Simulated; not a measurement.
Input

```
crystal:
  periodic: [false, false, false]
  atoms:
    - {symbol: N, position_ang: [-1.127634, 1.449304, 0.196556]}
    - {symbol: C, position_ang: [0.054131, 0.809619, -0.353246]}
    - {symbol: N, position_ang: [0.521671, -0.229226, 0.523559]}
    - {symbol: Al, position_ang: [0.776400, -1.942619, 0.162112]}
    - {symbol: H, position_ang: [-1.386936, 2.262437, -0.348777]}
    - {symbol: H, position_ang: [-1.910774, 0.806436, 0.190824]}
    - {symbol: H, position_ang: [0.809057, 1.597676, -0.478596]}
    - {symbol: H, position_ang: [-0.100085, 0.359789, -1.346373]}
    - {symbol: H, position_ang: [0.672108, 0.134580, 1.455428]}
    - {symbol: H, position_ang: [0.440749, -2.434803, -1.306216]}
    - {symbol: H, position_ang: [1.316715, -2.870193, 1.325530]}
basis:
  gaussian: {orbitals: def2-TZVPP}
hamiltonian: {xc: pbe0, dispersion: d4}
output: {orbitals: {seedname: orbitals}}
```

Launched as:

```sh
dft run in.yaml --threads 2 --pin off --events-out ev --progress --plain --max-ram 4352MiB
```

Geometry: PBE0-D4/def2-TZVP.

Computed with RKS PBE0-D4/def2-TZVPP.

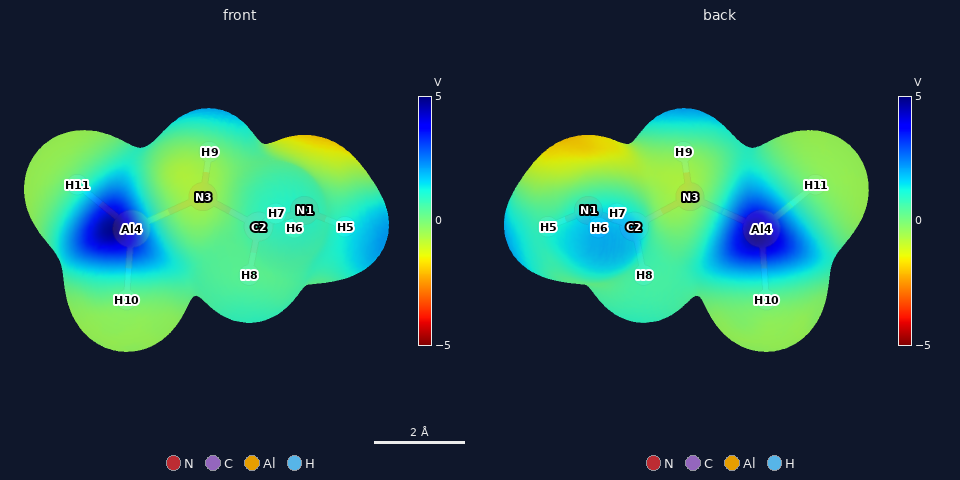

CH₇AlN₂ (SMILES NC[NH][AlH2]). The molecular electrostatic potential painted on the density surface at 0.004 e/bohr³, seen from the front and from behind; the colour scale runs from red (negative) to blue (positive).

**Describe the electrostatic potential map.**

The most negative region (about −1.9 V) lies over N1, the most positive (about +4.5 V) over Al4. N1 is a likely acceptor of a hydrogen bond.

Cost: the PBE0-D4/def2-TZVPP single point behind this (11 atoms in its input) took 4.1 s of wall time on 2 threads of Arm Neoverse V1. The host was shared, and the program was a development build.
